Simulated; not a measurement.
# Cd₃HgTe₄: crystal structure

Cd₃HgTe₄ (space group P4̄3m, No. 215), a = 6.563 Å. This is the relaxed structure, by r²SCAN.

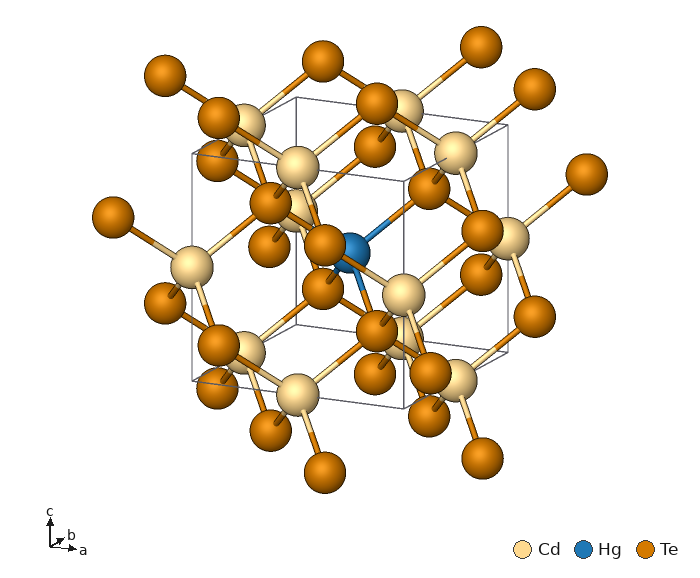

The frame is the conventional cell. Atoms beyond the cell are drawn where they complete the neighbours of those inside.

Around each Cd lie four Te, at the corners of a regular tetrahedron, 2.84 Å away. Each Hg has four Te neighbours, 2.85 Å away, at the corners of a regular tetrahedron. The CdTe₄ tetrahedra share corners with one another. No two HgTe₄ tetrahedra have an atom in common. Each Te is bound to three Cd and one Hg. The bonds link all atoms into one three-dimensional net.

The conventional cell holds 1 formula unit in 282.6 Å³, which makes a density of 6.16 g/cm³. The structure was constructed for the calculation and doesn't come from an experiment.

The run (cell relaxation, r2SCAN, Cd3HgTe4, 8 atoms, k-mesh 4×4×4, cutoff 500 eV) took 83 s on 4 threads of Intel Xeon at 2.50GHz (Skylake/Cascade Lake), shared host.
